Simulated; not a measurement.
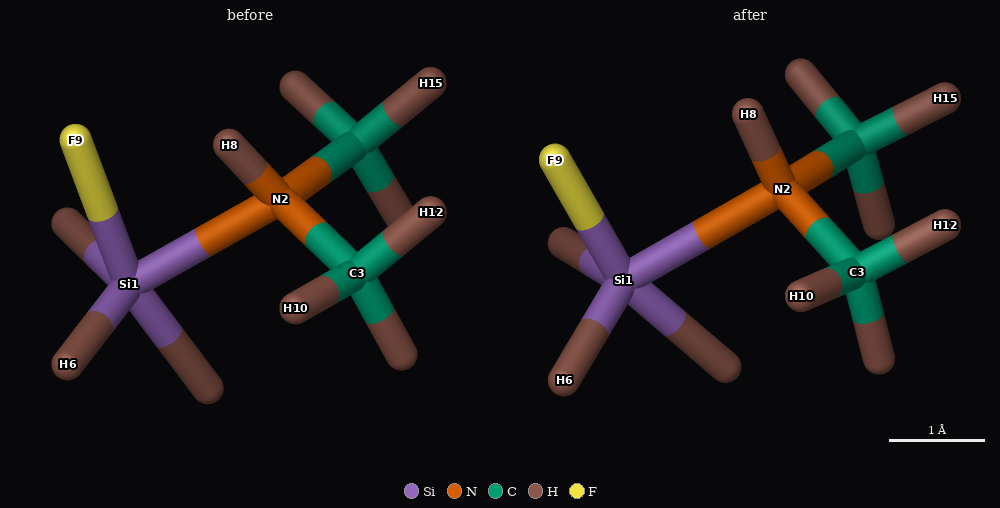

The structure of C2H10FNSi (started from a transition state, displaced along its imaginary mode) before (left) and after (right) a relaxation, at one scale.

The picture is a stick view, seen from a free direction.

These are results of RKS PBE0-D4/def2-TZVP, not measurements. Set-up: force threshold 0.005 eV/Å; at most 200 steps.

Question: Describe what moved and what it gained.

Answer: The energy falls by 1.146 eV in 10 accepted moves (11 points after the start). Largest force component: 9.4 eV/Å at the start, 0.0011 eV/Å at the end. The line search rejected the trial step at point 10 of the run, counted from 0. The largest move after the best rigid fit is that of an H atom, 0.44 Å. By element the largest moves are H 0.44 Å, F 0.33 Å, N 0.13 Å, Si 0.08 Å, C 0.02 Å. Among the contacts that change: F–Si 1.913 → 1.686 Å, H–N 0.873 → 1.015 Å, N–Si 1.914 → 2.029 Å, H–Si 1.557 → 1.539 Å. Among the angles between lasting bonds that change: Si–N–H 86.4° → 103.8°, N–Si–H 92.2° → 80.5°, N–Si–F 73.0° → 80.7°. Cost: 36 s on 8 threads of AMD EPYC 7B13, on a shared host.
